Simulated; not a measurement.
# Calculations on Si2H6S and related structures

Part 1: Relaxation

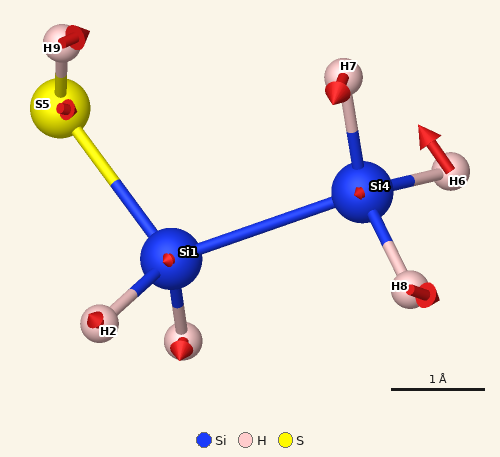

This is a relaxation of Si2H6S. The starting structure is drawn; red arrows show the displacements, 2 times their true length. The two geometries are superimposed by the best rigid fit.

The picture is a ball-and-stick view, seen at a tilt.

It is one of the separated products of a reaction.

All numbers below come from RKS PBE0-D4/def2-TZVP.

Input file:
```yaml
crystal:
  periodic: [false, false, false]
  atoms:
    - {symbol: Si, position_ang: [-0.669652, 0.558260, -0.953242]}
    - {symbol: H, position_ang: [-0.578968, 1.891518, -1.605527]}
    - {symbol: H, position_ang: [-1.990049, -0.042149, -1.269169]}
    - {symbol: Si, position_ang: [-0.275847, 0.710189, 1.352348]}
    - {symbol: S, position_ang: [0.720982, -0.779998, -1.943027]}
    - {symbol: H, position_ang: [-0.847828, -0.452656, 2.068970]}
    - {symbol: H, position_ang: [1.189884, 0.799458, 1.580349]}
    - {symbol: H, position_ang: [-0.915756, 1.964502, 1.836045]}
    - {symbol: H, position_ang: [1.824301, -0.132282, -1.529431]}
basis:
  gaussian: {orbitals: def2-TZVP}
hamiltonian: {xc: pbe0, dispersion: d4}
relax: {f_tol: 0.005, max_steps: 200}
```

Command:
```bash
dft run in.yaml --threads 4 --pin off --events-out ev --progress --plain --max-ram 9574MiB
```

**Which element moves most?**

Hydrogen: up to 0.31 Å, against 0.13 Å for sulfur.

**Describe the change and its energy.**

The atom that moves furthest after the best rigid fit is H6 (0.31 Å). Largest moves by element: H 0.31 Å, S 0.13 Å, Si 0.06 Å. Near-neighbour distances that change, for instance: Si1–S5 2.169 → 2.146 Å, Si1–Si4 2.344 → 2.338 Å. Among the angles between lasting bonds that change: Si1–Si4–H8 107.6° → 111.3°, H2–Si1–S5 108.3° → 111.4°, Si4–Si1–S5 112.4° → 110.3°. After 10 accepted moves (11 points after the start) the energy has fallen by 0.57 kcal/mol. The largest force component goes from 0.31 to 0.0041 eV/Å. The line search rejected the trial step at point 5 of the run, counted from 0. The run took 21 s on 4 threads of Arm Neoverse V1, with other jobs on the host.

Part 2: Relaxation

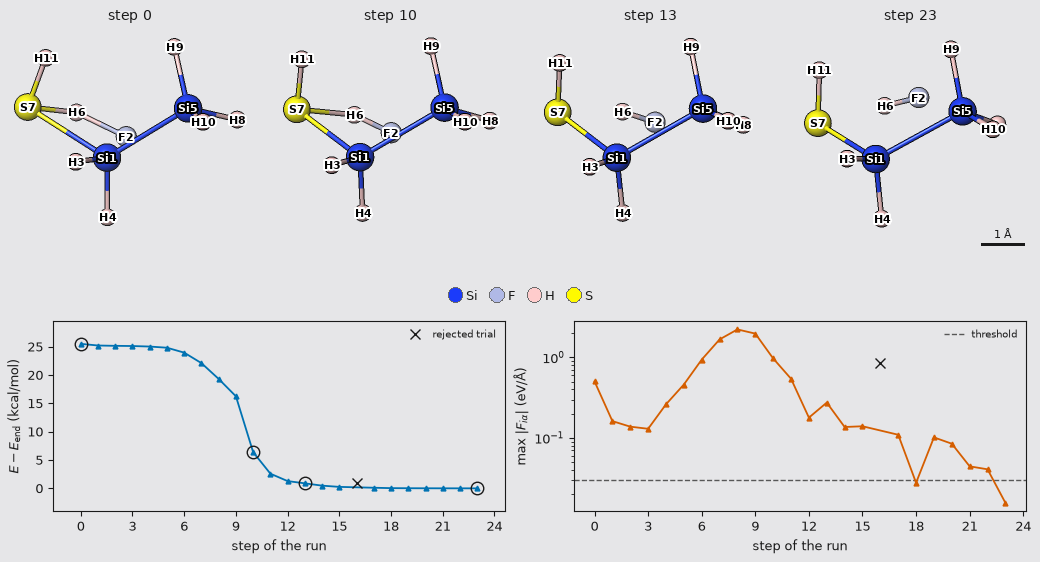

Frames of a relaxation of Si2H7SF, marked on the history of the run. Style: ball-and-stick. Shown from a free direction.

Level of theory: RKS PBE-D4/pcseg-2.

Input file:
```yaml
crystal:
  periodic: [false, false, false]
  atoms:
    - {symbol: Si, position_ang: [-0.661383, -0.007062, -0.658803]}
    - {symbol: F, position_ang: [-0.128399, -1.748955, -0.005218]}
    - {symbol: H, position_ang: [-0.673543, 1.283669, -1.438733]}
    - {symbol: H, position_ang: [-1.943786, -0.614638, -1.083003]}
    - {symbol: Si, position_ang: [-0.251834, 0.768391, 1.509426]}
    - {symbol: H, position_ang: [0.789231, -1.694508, -0.942455]}
    - {symbol: S, position_ang: [1.169978, -0.751315, -2.028384]}
    - {symbol: H, position_ang: [-0.768821, -0.144023, 2.560721]}
    - {symbol: H, position_ang: [1.228576, 0.876529, 1.665334]}
    - {symbol: H, position_ang: [-0.829166, 2.127361, 1.695283]}
    - {symbol: H, position_ang: [2.069047, -0.095547, -1.274167]}
basis:
  gaussian: {orbitals: pcseg-2}
hamiltonian: {xc: pbe, dispersion: d4}
relax: {f_tol: 0.03, max_steps: 60, escape_saddle: false}
```

Launched with:
```bash
dft run in.yaml --threads 4 --pin off --events-out ev --progress --plain --max-ram 9574MiB
```

> What happens along the run?

The atom that moves furthest after the best rigid fit is F2 (1.35 Å). By element the largest moves are F 1.35 Å, H 0.82 Å, Si 0.63 Å, S 0.45 Å. Near-neighbour distances that change, for instance: Si1–F2 1.935 → 3.767 Å, H6–S7 1.488 → 2.138 Å, F2–H6 1.313 → 0.954 Å, Si1–S7 2.405 → 2.185 Å. Bonds break, among them: H6–S7 (1.49 → 2.14 Å). Among the angles between lasting bonds that change: H3–Si1–S7 88.7° → 108.5°, H4–Si1–Si5 123.6° → 112.4°, H3–Si1–Si5 101.4° → 111.3°. Over 22 accepted moves (23 points after the start) the energy falls by 25.5 kcal/mol. The largest force component goes from 0.5 to 0.016 eV/Å. The line search rejected the trial step at point 16 of the run, counted from 0. The forces were under the threshold at step 18 (counted from 0), but the run went on from there. The run took 56 s on 4 threads of Arm Neoverse V1 (shared host). From step 0 to 10: F2 moves most (0.55 Å), energy −19.1 kcal/mol. From step 10 to 13: F2 moves most (0.50 Å), energy −5.51 kcal/mol. From step 13 to 23: F2 moves most (0.53 Å), energy −0.88 kcal/mol.

Part 3: Reaction

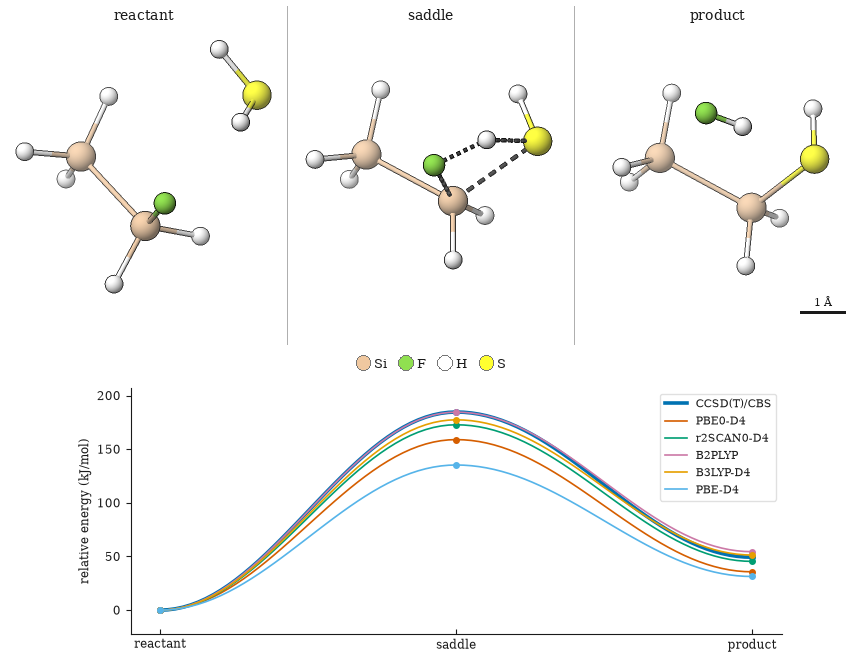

A reaction step of Si₂H₇SF, with its energy diagram. Style: ball-and-stick. Shown at a tilt. Dashed sticks mark bonds that form or break.

Stationary points at PBE0-D4/def2-TZVP, single-point energies with CCSD(T)/CBS, PBE0-D4, r2SCAN0-D4, B2PLYP, B3LYP-D4, PBE-D4 (def2-TZVPP where no basis is named). The energies are electronic, without zero-point or thermal terms, and both ends are the minima reached downhill from the saddle, with any fragments still in contact. CCSD(T)/CBS stands for a frozen-core estimate: MP2 correlation extrapolated from def2-TZVPP and def2-QZVPP, CCSD(T) minus MP2 from the smaller set.

Describe the step and its energetics.

Answer. Counted by bonded pieces, the reactant holds H₂S + Si₂H₅F and the product holds HF + Si₂H₆S. From the reactant over the saddle to the product, bonds form: S–Si (3.84 → 2.40 → 2.17 Å), F–H (2.50 → 1.31 → 0.94 Å). Bonds break: F–Si (1.61 → 1.94 → 3.70 Å), H–S (1.34 → 1.49 → 2.17 Å). The saddle has one imaginary mode, 772i cm⁻¹. With CCSD(T)/CBS the barrier is 184.7 kJ/mol from the reactant and 135.4 kJ/mol from the product, and the product lies 49.3 kJ/mol above the reactant.

```
      level  barrier from the reactant (kJ/mol)  barrier from the product (kJ/mol)  the product less the reactant (kJ/mol)
CCSD(T)/CBS                               184.7                              135.4                                    49.3
    PBE0-D4                               158.9                              123.2                                    35.7
 r2SCAN0-D4                               172.8                              127.3                                    45.4
     B2PLYP                               184.5                              130.1                                    54.5
   B3LYP-D4                               177.4                              126.1                                    51.3
     PBE-D4                               135.3                              103.9                                    31.3
```

Against CCSD(T)/CBS, B2PLYP comes closest on the barrier from the reactant (−0.1 kJ/mol) and PBE-D4 misses most (−49.4 kJ/mol).

Limits of the set-up: the start holds two separate molecules, 2.5 Å apart at their closest, whose relative position is a soft coordinate.

Part 4: Path

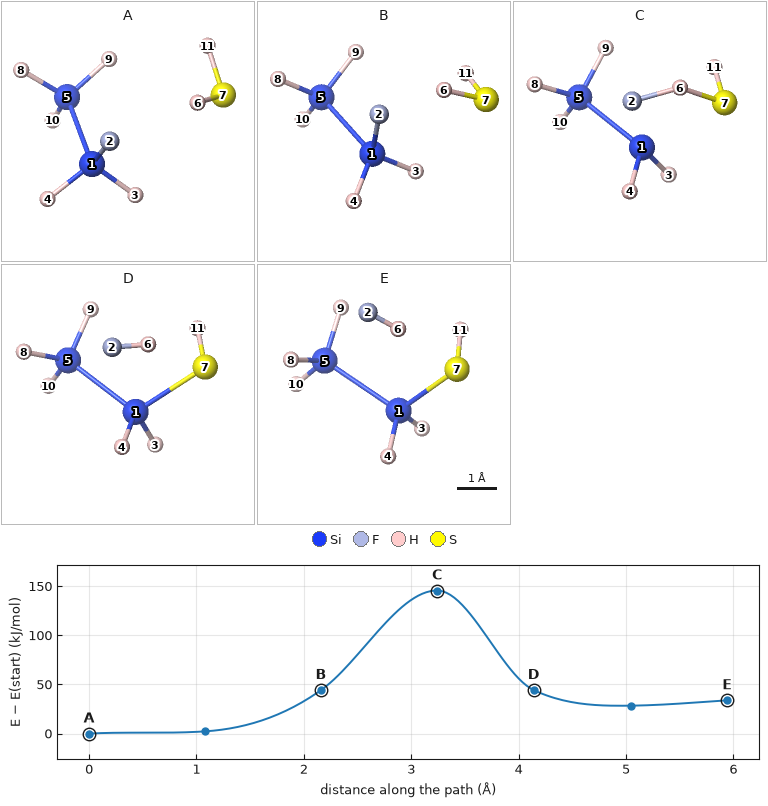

NEB run on Si2H7SF, made up at the start of Si₂H₅F and H2S. Images are numbered from 0 (start) to 6 (end). Frames A to E are images 0, 2, 3, 4, 6. A ball-and-stick model, seen at a tilt.

The calculation used RKS PBE0-D4/def2-SVP.

The input:
```yaml
crystal:
  periodic: [false, false, false]
  atoms:
    - {symbol: Si, position_ang: [-1.360026, -0.154947, -0.342577]}
    - {symbol: F, position_ang: [-0.825192, -1.654920, -0.596332]}
    - {symbol: H, position_ang: [-1.193977, 0.611112, -1.602416]}
    - {symbol: H, position_ang: [-2.811216, -0.265675, -0.034857]}
    - {symbol: Si, position_ang: [-0.225563, 0.822017, 1.458555]}
    - {symbol: H, position_ang: [1.403078, -1.492899, -1.716370]}
    - {symbol: S, position_ang: [2.140003, -0.388685, -1.913942]}
    - {symbol: H, position_ang: [-0.511767, 0.065544, 2.707154]}
    - {symbol: H, position_ang: [1.242349, 0.861073, 1.239372]}
    - {symbol: H, position_ang: [-0.733810, 2.212400, 1.617051]}
    - {symbol: H, position_ang: [2.876021, -0.615122, -0.815636]}
basis:
  gaussian: {orbitals: def2-SVP}
hamiltonian: {xc: pbe0, dispersion: d4}
neb:
  images: 5
  climbing: true
  max_iterations: 40
  initial_path: idpp
  final_atoms:
    - {symbol: Si, position_ang: [-0.669652, 0.558260, -0.953242]}
    - {symbol: F, position_ang: [0.765647, -2.441413, 0.663960]}
    - {symbol: H, position_ang: [-0.578968, 1.891518, -1.605527]}
    - {symbol: H, position_ang: [-1.990049, -0.042149, -1.269169]}
    - {symbol: Si, position_ang: [-0.275847, 0.710189, 1.352348]}
    - {symbol: H, position_ang: [0.777187, -2.075528, -0.201276]}
    - {symbol: S, position_ang: [0.720982, -0.779998, -1.943027]}
    - {symbol: H, position_ang: [-0.847828, -0.452656, 2.068970]}
    - {symbol: H, position_ang: [1.189884, 0.799458, 1.580349]}
    - {symbol: H, position_ang: [-0.915756, 1.964502, 1.836045]}
    - {symbol: H, position_ang: [1.824301, -0.132282, -1.529431]}
```

Command:
```bash
dft run in.yaml --threads 4 --pin off --events-out ev --progress --plain --max-ram 9574MiB
```

Question: Describe the mechanism and the energy profile.

Answer: Breaking: H6–S7 (1.34 → 1.50 at the top → 2.17 Å), Si1–F2 (1.61 → 1.92 at the top → 3.70 Å). Forming: F2–H6 (2.50 → 1.30 at the top → 0.94 Å), Si1–S7 (3.84 → 2.48 at the top → 2.17 Å). Relative to the start the highest point is image 3 at +145.7 kJ/mol and the end lies at +33.9 kJ/mol, but the profile dips to +28.4 kJ/mol at image 5 on the way, so an end point isn't at the bottom of its valley along this path. The band converged in 13 iterations. The largest component of the band force went from 5 to 0.042 eV/Å. The climbing image converged on the top of the path. The largest force component is 0.84 eV/Å at the start and 0.20 eV/Å at the end; unless such forces sit on atoms held in place, that end is no minimum, and the barrier measured from it can be far off.

Limits of the set-up: the start holds two separate molecules, 2.5 Å apart at their closest, whose relative position is a soft coordinate.

Cost: 2.1 min on 4 threads of Arm Neoverse V1 (shared host).
